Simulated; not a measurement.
# BBrH5NO: the cost of one run

Program: an electronic-structure code. Level of theory: RKS PBE/def2-SVP. These are calculated values, not measurements.

## Step 1: Starting point

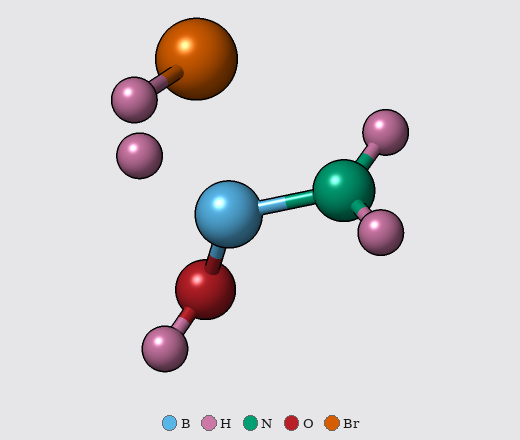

The starting structure, seen from a chosen angle (boron blue, hydrogen pink, nitrogen teal, oxygen red, bromine orange).

Coordinates:

```xyz
9

B     0.0000    0.0000    0.0000
H     0.0000    0.0000    1.5400
N     1.3423    0.0000   -0.7750
H     1.8089   -0.9179   -1.0268
H     1.7937    0.9179   -1.0532
O    -1.2211    0.0000   -0.7050
H    -1.7308   -0.8467   -0.4965
Br    0.1049    2.2181    0.7379
H     0.0410    0.8666    1.7013
```

## Step 2: A restrained relaxation towards end A

Springs on the bonds that form and break draw the guess towards this end; the thresholds are loose.

input.yaml reads:

```yaml
crystal:
  periodic: [false, false, false]
  atoms:
    - { symbol: B, position_ang: [0.0, 0.0, 0.0] }
    - { symbol: H, position_ang: [0.0, 0.0, 1.54] }
    - { symbol: "N", position_ang: [1.3423, 0.0, -0.775] }
    - { symbol: H, position_ang: [1.8089, -0.9179, -1.0268] }
    - { symbol: H, position_ang: [1.7937, 0.9179, -1.0532] }
    - { symbol: O, position_ang: [-1.2211, 0.0, -0.705] }
    - { symbol: H, position_ang: [-1.7308, -0.8467, -0.4965] }
    - { symbol: Br, position_ang: [0.1049, 2.2181, 0.7379] }
    - { symbol: H, position_ang: [0.041, 0.8666, 1.7013] }
basis:
  gaussian: { orbitals: def2-SVP }
hamiltonian:
  xc: pbe
relax:
  f_tol: 0.15
  max_steps: 25
  restrain:
    - { distance: [0, 7], at: 3.24, k: 30.0 }
    - { distance: [8, 1], at: 1.86, k: 30.0 }
    - { distance: [0, 1], at: 1.19, k: 30.0 }
    - { distance: [8, 7], at: 1.55, k: 30.0 }
```

Launch:

```sh
$ dft run input.yaml --threads 2 --pin off --max-ram 3072MiB --backend cpu --events-out ev --progress --plain --runs-dir out
```

Q: Estimate wall time and peak memory on 2 threads of Arm Neoverse V2, shared host.

About 25 s, with a peak of 0.15 GiB.
